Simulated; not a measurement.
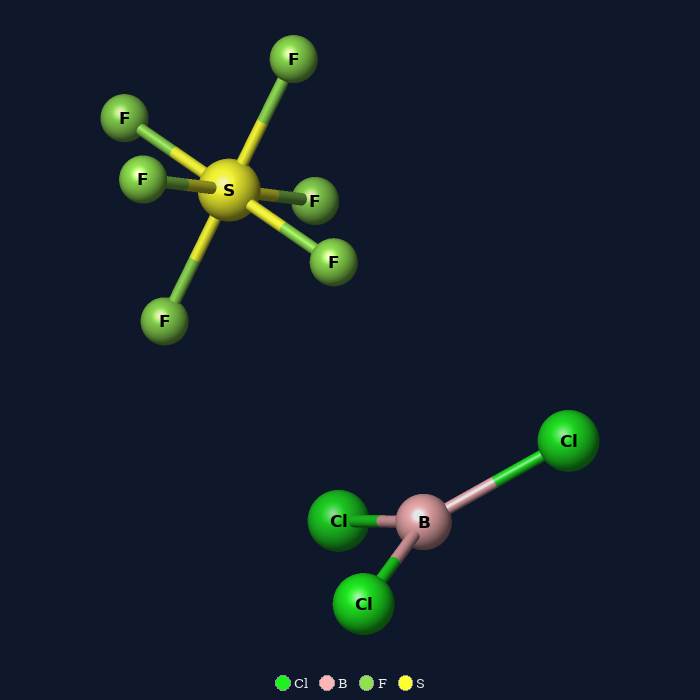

The geometry was computed by an optimisation with PBE0-D4/def2-TZVP. No frequency run is at hand to confirm it as a minimum. Method: RKS PBE0-D4/def2-TZVPPD.

Computed properties:

The species is BSCl₃F₆ (`ClB(Cl)Cl.FS(F)(F)(F)(F)F`).
- HOMO energy (Kohn–Sham orbital): −9.11 eV
- LUMO energy (Kohn–Sham orbital): −1.80 eV
- HOMO–LUMO gap: 7.31 eV
- dispersion correction: −32.6 kJ/mol

Time and hardware: the PBE0-D4/def2-TZVPPD run behind this (11 atoms in its input) took 2 s of wall time on one NVIDIA H100 GPU, with 11 threads of AMD EPYC 7R13. The host was shared with other jobs. The program was a development build.
